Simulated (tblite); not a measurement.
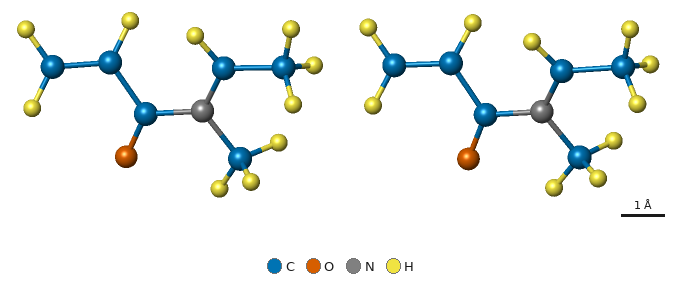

Two geometries of C6H10NO (multiplicity 2), drawn at one scale. One is the start of a relaxation, the other its converged end. Style: ball-and-stick. Shown at a tilt.

Theory: GFN2-xTB geometry optimisation, gas phase (tblite 0.8.0). 

Q: Which geometry has the lower energy?

A: The right one is the relaxed one. The energy falls by 0.151 eV in 58 geometry steps. The atom that moves furthest after the best rigid fit is an H atom (0.22 Å). By element the largest moves are H 0.22 Å, O 0.14 Å, C 0.12 Å, N 0.07 Å. Among the contacts that change: C–N 1.380 → 1.347 Å, C–C 1.354 → 1.332 Å, C–N 1.469 → 1.448 Å, C–N 1.414 → 1.398 Å. Bond angles that change, for instance: N–C–H 112.1° → 107.3°, C–C–O 120.0° → 123.4°, O–C–N 122.8° → 119.6°.

Cost: the GFN2-xTB geometry optimisation behind this (18 atoms in its input) needed 0.37 s of wall time on one thread of Arm Neoverse V1, with a peak memory of 0.18 GiB. The host was shared, so the time is rough.
